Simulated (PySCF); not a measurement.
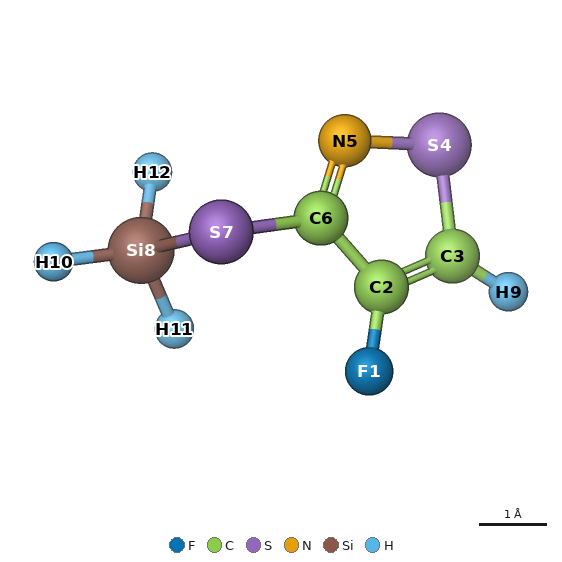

Atoms carry their numbers in the input. Geometry: an image of a reaction path computed with GFN2-xTB, not a minimum.

Give the bond lengths.

```
   bond  length (Å)     order
  F1–C2       1.335    single
  C2–C3       1.364  aromatic
  C2–C6       1.419  aromatic
  C3–S4       1.712  aromatic
  C3–H9       1.069    single
  S4–N5       1.628  aromatic
  N5–C6       1.306  aromatic
  C6–S7       1.755    single
 S7–Si8       2.159    single
Si8–H10       1.450    single
Si8–H11       1.460    single
Si8–H12       1.456    single
```

Cost: the PBE0/pcSseg-1 NMR shielding run behind this (12 atoms in its input) needed 21 s of wall time on one thread of Arm Neoverse V2, with a peak memory of 0.84 GiB. The host was shared, so the time is rough.
